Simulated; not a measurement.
# C₃H₁₀Si₂: geometry relaxation

C₃H₁₀Si₂, computed with RKS SPW92 (LDA)/def2-SVP.

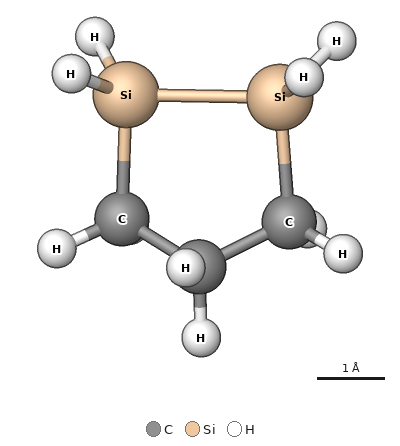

The starting structure (ball-and-stick view, seen at a tilt). Bond lengths as drawn: C–C 1.55 Å, C–H 1.11 Å, C–Si 1.92 Å, H–Si 1.51 Å and Si–Si 2.35 Å.

**The input**
```yaml
crystal:
  periodic: [false, false, false]
  atoms:
    - { symbol: C, position_ang: [-0.765298, 0.934446, 0.581161] }
    - { symbol: C, position_ang: [-0.122076, -0.181294, 1.434907] }
    - { symbol: Si, position_ang: [1.384829, -0.912552, 0.489952] }
    - { symbol: Si, position_ang: [0.517618, -0.315898, -1.616118] }
    - { symbol: C, position_ang: [-1.068474, 0.464983, -0.859316] }
    - { symbol: H, position_ang: [-0.078538, 1.810151, 0.544412] }
    - { symbol: H, position_ang: [-1.69437, 1.303565, 1.068361] }
    - { symbol: H, position_ang: [-0.851091, -1.006066, 1.59566] }
    - { symbol: H, position_ang: [0.163393, 0.189206, 2.441092] }
    - { symbol: H, position_ang: [2.663685, -0.196797, 0.843556] }
    - { symbol: H, position_ang: [1.578064, -2.383491, 0.748809] }
    - { symbol: H, position_ang: [0.217197, -1.44325, -2.568334] }
    - { symbol: H, position_ang: [1.348085, 0.710788, -2.343539] }
    - { symbol: H, position_ang: [-1.857398, -0.319236, -0.846552] }
    - { symbol: H, position_ang: [-1.457426, 1.294944, -1.484652] }
basis:
  gaussian: { orbitals: def2-SVP }
hamiltonian:
  xc: lda
output:
  forces: true
relax:
  f_tol: 0.003
  max_steps: 120
```

Launch command:
```bash
dft run input.yaml --threads 1 --pin off --max-ram 2560MiB --backend cpu --events-out ev --progress --plain --runs-dir out
```

**Log**
```
The last accepted step is kept in [file] (removed where the run ends without a failure and the disk answers)
Engine: dft, x86_64-unknown-linux-gnu
Functional definition: SPW92
  exchange = slater_x
  correlation = pw_c
1446 factors; their error is unknown
mean field evaluation 1: about -18914.1458 eV, gradient 7.1e1 eV
mean field evaluation 2: about -18873.4430 eV, gradient 1.4e2 eV
mean field evaluation 4: about -18927.4985 eV, gradient 6.6e0 eV
mean field evaluation 8: about -18927.6289 eV, gradient 2.6e-1 eV
mean field evaluation 16: about -18927.5272 eV, gradient 4.2e-4 eV
mean field -18927.52719133 eV, -695.5737947428 hartree, gradient 5.0e-5 eV, S^2 0.000000; 0 other end points of the search recorded, 0 dependent functions left out
the calculation of the forces begins
reference -18927.52722842 eV, -695.5737961057 hartree; 28, 28 occupied and 100, 100 virtual orbitals, 1446 factors
relax step   1: F+E_penalty+E_count = -18927.52719133 eV  Δ(F+E_penalty+E_count) = +0.000e0 eV  max|allowed force component| = 5.650e-1 eV/Å  Δτ_max = 0.0000 Å  (28 SCF iters, accepted)
these checks for a lower state are left out or cut short: starts, cluster_reference, orbital_swaps, neighbouring_geometries, increment
1446 factors; their error is unknown
mean field -18927.54502625 eV, -695.5744501638 hartree, gradient 1.9e-5 eV, S^2 0.000000; 0 other end points of the search recorded, 0 dependent functions left out
the calculation of the forces begins
reference -18927.54506319 eV, -695.5744515213 hartree; 28, 28 occupied and 100, 100 virtual orbitals, 1446 factors
relax step   2: F+E_penalty+E_count = -18927.54502625 eV  Δ(F+E_penalty+E_count) = -1.783e-2 eV  max|allowed force component| = 2.494e-1 eV/Å  Δτ_max = 0.0282 Å  (29 SCF iters, accepted)
these checks for a lower state are left out or cut short: starts, cluster_reference, orbital_swaps, neighbouring_geometries, increment
1446 factors; their error is unknown
mean field evaluation 32: about -18927.5485 eV, gradient 1.8e-5 eV
mean field -18927.54848235 eV, -695.5745771734 hartree, gradient 1.8e-5 eV, S^2 0.000000; 0 other end points of the search recorded, 0 dependent functions left out
the calculation of the forces begins
reference -18927.54851923 eV, -695.5745785284 hartree; 28, 28 occupied and 100, 100 virtual orbitals, 1446 factors
relax step   3: F+E_penalty+E_count = -18927.54848235 eV  Δ(F+E_penalty+E_count) = -3.456e-3 eV  max|allowed force component| = 2.094e-2 eV/Å  Δτ_max = 0.0193 Å  (30 SCF iters, accepted)
these checks for a lower state are left out or cut short: starts, cluster_reference, orbital_swaps, neighbouring_geometries, increment
1446 factors; their error is unknown
mean field -18927.54870232 eV, -695.5745852571 hartree, gradient 1.8e-5 eV, S^2 0.000000; 0 other end points of the search recorded, 0 dependent functions left out
the calculation of the forces begins
reference -18927.54873919 eV, -695.5745866117 hartree; 28, 28 occupied and 100, 100 virtual orbitals, 1446 factors
relax step   4: F+E_penalty+E_count = -18927.54870232 eV  Δ(F+E_penalty+E_count) = -2.200e-4 eV  max|allowed force component| = 1.362e-2 eV/Å  Δτ_max = 0.0090 Å  (29 SCF iters, accepted)
these checks for a lower state are left out or cut short: starts, cluster_reference, orbital_swaps, neighbouring_geometries, increment
1446 factors; their error is unknown
mean field -18927.54874144 eV, -695.5745866944 hartree, gradient 1.8e-5 eV, S^2 0.000000; 0 other end points of the search recorded, 0 dependent functions left out
the calculation of the forces begins
reference -18927.54877827 eV, -695.5745880481 hartree; 28, 28 occupied and 100, 100 virtual orbitals, 1446 factors
relax step   5: F+E_penalty+E_count = -18927.54874144 eV  Δ(F+E_penalty+E_count) = -3.911e-5 eV  max|allowed force component| = 1.582e-2 eV/Å  Δτ_max = 0.0106 Å  (29 SCF iters, accepted)
these checks for a lower state are left out or cut short: starts, cluster_reference, orbital_swaps, neighbouring_geometries, increment
1446 factors; their error is unknown
mean field -18927.54877952 eV, -695.5745880939 hartree, gradient 2.3e-5 eV, S^2 0.000000; 0 other end points of the search recorded, 0 dependent functions left out
the calculation of the forces begins
reference -18927.54881636 eV, -695.5745894480 hartree; 28, 28 occupied and 100, 100 virtual orbitals, 1446 factors
relax step   6: F+E_penalty+E_count = -18927.54877952 eV  Δ(F+E_penalty+E_count) = -3.808e-5 eV  max|allowed force component| = 4.126e-3 eV/Å  Δτ_max = 0.0021 Å  (22 SCF iters, accepted)
these checks for a lower state are left out or cut short: starts, cluster_reference, orbital_swaps, neighbouring_geometries, increment
1446 factors; their error is unknown
mean field -18927.54878145 eV, -695.5745881649 hartree, gradient 8.8e-5 eV, S^2 0.000000; 0 other end points of the search recorded, 0 dependent functions left out
the calculation of the forces begins
reference -18927.54881830 eV, -695.5745895190 hartree; 28, 28 occupied and 100, 100 virtual orbitals, 1446 factors
relax step   7: F+E_penalty+E_count = -18927.54878145 eV  Δ(F+E_penalty+E_count) = -1.932e-6 eV  max|allowed force component| = 4.396e-4 eV/Å  Δτ_max = 0.0007 Å  (19 SCF iters, accepted)
1446 factors; their error is unknown
mean field evaluation 64: about -18927.6392 eV, gradient 2.4e0 eV
```

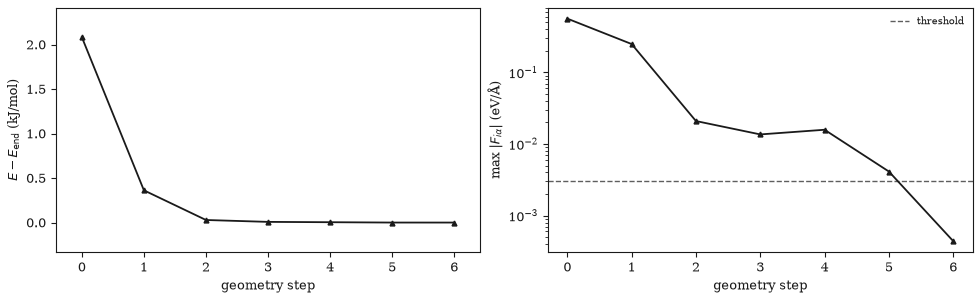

Progress of the relaxation, step by step (the first geometry is step 0 here and step 1 in the log).

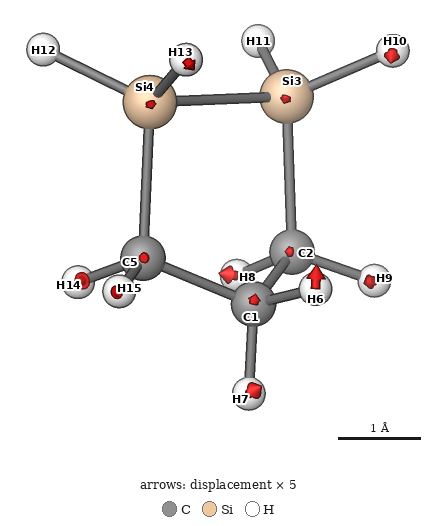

The starting structure with the displacements as red arrows, magnified 5 times (ball-and-stick view, seen at a tilt). The two geometries are laid on each other by the best rigid fit. The energy falls by 2.08 kJ/mol in 6 geometry steps. Largest force component: 0.57 eV/Å at the start, 0.00044 eV/Å at the end. The largest move after the best rigid fit is that of H6, 0.062 Å. By element the largest moves are H 0.062 Å, C 0.027 Å, Si 0.021 Å. Among the contacts that change: C2–Si3 1.923 → 1.902 Å, Si3–Si4 2.354 → 2.336 Å, C1–C2 1.545 → 1.526 Å. (Atoms are counted from 1 in the order of the input.)

```
mean field -18927.54878145 eV, -695.5745881649 hartree, gradient 8.8e-5 eV, S^2 0.000000; 1 other end points of the search recorded, 0 dependent functions left out
the calculation of the forces begins
reference -18927.54881830 eV, -695.5745895190 hartree; 28, 28 occupied and 100, 100 virtual orbitals, 1446 factors
Total energy: -18927.54881830 eV, -695.5745895190 hartree
Atom 0 at    -0.740786     0.930198     0.570358 Å, force     0.000065    -0.000440    -0.000143 eV/Å
Atom 1 at    -0.130946    -0.184057     1.416734 Å, force    -0.000103     0.000107     0.000176 eV/Å
Atom 2 at     1.366673    -0.902442     0.489565 Å, force     0.000104    -0.000211    -0.000144 eV/Å
Atom 3 at     0.506010    -0.311524    -1.599705 Å, force     0.000091    -0.000282    -0.000106 eV/Å
Atom 4 at    -1.062542     0.454508    -0.843855 Å, force    -0.000145     0.000178     0.000019 eV/Å
Atom 5 at    -0.026508     1.787494     0.518154 Å, force     0.000075     0.000198     0.000057 eV/Å
Atom 6 at    -1.655410     1.336393     1.062036 Å, force    -0.000004    -0.000136    -0.000060 eV/Å
Atom 7 at    -0.870331    -1.008892     1.546218 Å, force     0.000169     0.000137    -0.000073 eV/Å
Atom 8 at     0.139619     0.164476     2.436954 Å, force    -0.000052    -0.000044     0.000051 eV/Å
Atom 9 at     2.637153    -0.166518     0.838933 Å, force    -0.000113     0.000012     0.000115 eV/Å
Atom 10 at     1.579059    -2.370511     0.756377 Å, force    -0.000015     0.000187    -0.000006 eV/Å
Atom 11 at     0.211790    -1.431057    -2.564893 Å, force    -0.000028     0.000121     0.000152 eV/Å
Atom 12 at     1.337977     0.725914    -2.313380 Å, force    -0.000129    -0.000018    -0.000023 eV/Å
Atom 13 at    -1.839689    -0.344545    -0.806829 Å, force     0.000115     0.000180    -0.000023 eV/Å
Atom 14 at    -1.473870     1.270062    -1.477268 Å, force    -0.000031     0.000010     0.000009 eV/Å
Dipole moment:    -0.215357     0.090930     0.114438 e Å
```

**Trajectory as extended XYZ (Å, eV, eV/Å), 7 frames, from step=1 to step=7**
```
15
Properties=species:S:1:pos:R:3:forces:R:3 step=1 energy=-18927.52719
C    -0.7653    0.9344    0.5812    0.1675  -0.5650  -0.2277
C    -0.1221   -0.1813    1.4349    0.0521   0.2516  -0.4511
Si    1.3848   -0.9126    0.4900   -0.3597   0.1979  -0.0276
Si    0.5176   -0.3159   -1.6161   -0.2081   0.0942   0.3419
C    -1.0685    0.4650   -0.8593    0.3839   0.0255   0.3496
H    -0.0785    1.8102    0.5444    0.0651   0.0434  -0.0142
H    -1.6944    1.3036    1.0684   -0.0637   0.0125   0.0303
H    -0.8511   -1.0061    1.5957   -0.0447  -0.0573  -0.0249
H     0.1634    0.1892    2.4411    0.0289   0.0186   0.0552
H     2.6637   -0.1968    0.8436    0.0128   0.0173  -0.0017
H     1.5781   -2.3835    0.7488   -0.0021  -0.0174   0.0049
H     0.2172   -1.4432   -2.5683   -0.0086  -0.0138  -0.0091
H     1.3481    0.7108   -2.3435    0.0146   0.0160   0.0001
H    -1.8574   -0.3192   -0.8466   -0.0263  -0.0698   0.0190
H    -1.4574    1.2949   -1.4847   -0.0116   0.0464  -0.0445
15
Properties=species:S:1:pos:R:3:forces:R:3 step=2 energy=-18927.54503
C    -0.7532    0.9305    0.5751    0.0185  -0.2494  -0.0776
C    -0.1260   -0.1815    1.4249    0.0551   0.1173  -0.1948
Si    1.3739   -0.9034    0.4863   -0.1319   0.0446   0.0520
Si    0.5138   -0.3115   -1.6030   -0.1227   0.0378   0.0772
C    -1.0646    0.4596   -0.8507    0.1905   0.0263   0.1326
H    -0.0555    1.7996    0.5322    0.0190   0.0251  -0.0006
H    -1.6797    1.3090    1.0640   -0.0100   0.0378   0.0146
H    -0.8587   -1.0079    1.5716   -0.0122  -0.0166  -0.0036
H     0.1567    0.1820    2.4361   -0.0043  -0.0098   0.0183
H     2.6517   -0.1826    0.8374    0.0043   0.0056   0.0048
H     1.5677   -2.3750    0.7459    0.0131  -0.0054   0.0027
H     0.2128   -1.4392   -2.5560    0.0063  -0.0011  -0.0124
H     1.3465    0.7177   -2.3261    0.0010   0.0074  -0.0033
H    -1.8471   -0.3331   -0.8279   -0.0093  -0.0186   0.0026
H    -1.4601    1.2852   -1.4805   -0.0174  -0.0010  -0.0125
15
Properties=species:S:1:pos:R:3:forces:R:3 step=3 energy=-18927.54848
C    -0.7462    0.9296    0.5720    0.0018  -0.0105  -0.0033
C    -0.1280   -0.1806    1.4171    0.0091  -0.0026   0.0105
Si    1.3676   -0.9018    0.4882    0.0099  -0.0055   0.0171
Si    0.5081   -0.3105   -1.5989   -0.0047   0.0048  -0.0209
C    -1.0608    0.4568   -0.8445    0.0005   0.0036  -0.0132
H    -0.0399    1.7932    0.5240    0.0011   0.0095   0.0023
H    -1.6669    1.3233    1.0627    0.0108   0.0104  -0.0012
H    -0.8634   -1.0078    1.5530   -0.0048  -0.0010   0.0057
H     0.1476    0.1735    2.4342   -0.0075  -0.0113   0.0003
H     2.6430   -0.1767    0.8419   -0.0003   0.0051  -0.0037
H     1.5716   -2.3721    0.7504   -0.0019   0.0024   0.0025
H     0.2125   -1.4342   -2.5592   -0.0027   0.0026   0.0008
H     1.3383    0.7228   -2.3204    0.0034   0.0025   0.0041
H    -1.8383   -0.3418   -0.8138   -0.0076   0.0010  -0.0006
H    -1.4670    1.2757   -1.4772   -0.0072  -0.0112  -0.0003
15
Properties=species:S:1:pos:R:3:forces:R:3 step=4 energy=-18927.54870
C    -0.7429    0.9294    0.5707   -0.0136   0.0121   0.0089
C    -0.1292   -0.1822    1.4171    0.0034  -0.0039   0.0056
Si    1.3673   -0.9012    0.4892    0.0066  -0.0116   0.0015
Si    0.5074   -0.3097   -1.5995    0.0016  -0.0080  -0.0090
C    -1.0615    0.4552   -0.8444   -0.0029   0.0009  -0.0077
H    -0.0333    1.7905    0.5209    0.0023   0.0002  -0.0008
H    -1.6605    1.3296    1.0619    0.0039   0.0046  -0.0006
H    -0.8663   -1.0085    1.5500    0.0000   0.0015  -0.0009
H     0.1433    0.1686    2.4361   -0.0032  -0.0010  -0.0014
H     2.6413   -0.1721    0.8400   -0.0022   0.0017   0.0003
H     1.5724   -2.3709    0.7537    0.0040   0.0016  -0.0001
H     0.2110   -1.4318   -2.5613    0.0028   0.0020  -0.0013
H     1.3393    0.7252   -2.3170   -0.0015   0.0009   0.0020
H    -1.8384   -0.3442   -0.8105    0.0008   0.0009   0.0011
H    -1.4717    1.2716   -1.4776   -0.0019  -0.0018   0.0026
15
Properties=species:S:1:pos:R:3:forces:R:3 step=5 energy=-18927.54874
C    -0.7409    0.9310    0.5705    0.0092  -0.0158  -0.0078
C    -0.1312   -0.1837    1.4167   -0.0018  -0.0018   0.0035
Si    1.3659   -0.9034    0.4895   -0.0043   0.0027  -0.0001
Si    0.5056   -0.3120   -1.5996   -0.0029   0.0012   0.0042
C    -1.0629    0.4543   -0.8435   -0.0036   0.0003  -0.0021
H    -0.0249    1.7865    0.5168   -0.0014   0.0078   0.0027
H    -1.6549    1.3386    1.0623    0.0039  -0.0019  -0.0021
H    -0.8707   -1.0085    1.5460   -0.0034   0.0008   0.0022
H     0.1396    0.1648    2.4370   -0.0003  -0.0022  -0.0020
H     2.6353   -0.1667    0.8386    0.0097   0.0047   0.0014
H     1.5806   -2.3712    0.7560   -0.0045   0.0005   0.0016
H     0.2138   -1.4305   -2.5666   -0.0042  -0.0002   0.0013
H     1.3370    0.7265   -2.3112    0.0065   0.0057  -0.0046
H    -1.8392   -0.3455   -0.8059   -0.0040   0.0011   0.0013
H    -1.4749    1.2694   -1.4772    0.0011  -0.0029   0.0005
15
Properties=species:S:1:pos:R:3:forces:R:3 step=6 energy=-18927.54878
C    -0.7407    0.9302    0.5703    0.0001  -0.0004  -0.0002
C    -0.1310   -0.1840    1.4168    0.0003  -0.0009  -0.0004
Si    1.3665   -0.9026    0.4895    0.0035   0.0004   0.0030
Si    0.5060   -0.3116   -1.5997    0.0007   0.0025  -0.0041
C    -1.0627    0.4543   -0.8438    0.0003  -0.0009  -0.0002
H    -0.0261    1.7872    0.5178   -0.0002   0.0006   0.0003
H    -1.6551    1.3367    1.0620   -0.0002  -0.0001   0.0000
H    -0.8704   -1.0088    1.5466   -0.0001   0.0003  -0.0004
H     0.1397    0.1646    2.4369    0.0002   0.0002   0.0000
H     2.6371   -0.1664    0.8391   -0.0031  -0.0020  -0.0013
H     1.5791   -2.3707    0.7566   -0.0004   0.0017  -0.0005
H     0.2119   -1.4308   -2.5655    0.0004   0.0011   0.0017
H     1.3379    0.7264   -2.3130   -0.0018  -0.0029   0.0018
H    -1.8398   -0.3447   -0.8068    0.0001   0.0001   0.0005
H    -1.4741    1.2698   -1.4773    0.0003   0.0002   0.0000
15
Properties=species:S:1:pos:R:3:forces:R:3 step=7 energy=-18927.54878
C    -0.7408    0.9302    0.5704    0.0001  -0.0004  -0.0001
C    -0.1309   -0.1841    1.4167   -0.0001   0.0001   0.0002
Si    1.3667   -0.9024    0.4896    0.0001  -0.0002  -0.0001
Si    0.5060   -0.3115   -1.5997    0.0001  -0.0003  -0.0001
C    -1.0625    0.4545   -0.8439   -0.0001   0.0002   0.0000
H    -0.0265    1.7875    0.5182    0.0001   0.0002   0.0001
H    -1.6554    1.3364    1.0620    0.0000  -0.0001  -0.0001
H    -0.8703   -1.0089    1.5462    0.0002   0.0001  -0.0001
H     0.1396    0.1645    2.4370   -0.0001   0.0000   0.0001
H     2.6372   -0.1665    0.8389   -0.0001   0.0000   0.0001
H     1.5791   -2.3705    0.7564    0.0000   0.0002   0.0000
H     0.2118   -1.4311   -2.5649    0.0000   0.0001   0.0002
H     1.3380    0.7259   -2.3134   -0.0001   0.0000   0.0000
H    -1.8397   -0.3445   -0.8068    0.0001   0.0002   0.0000
H    -1.4739    1.2701   -1.4773    0.0000   0.0000   0.0000
```

**Summary**

- outcome: converged
- total energy: −18927.5488 eV
- mean-field energy: −18927.5488 eV
- largest force (length of the vector) at the end: under 0.001 eV/Å
- hardware: 1 thread of Intel Xeon (Sapphire Rapids), 64 GiB of memory available, shared host
- wall time: 22 s
- peak memory: 0.17 GiB
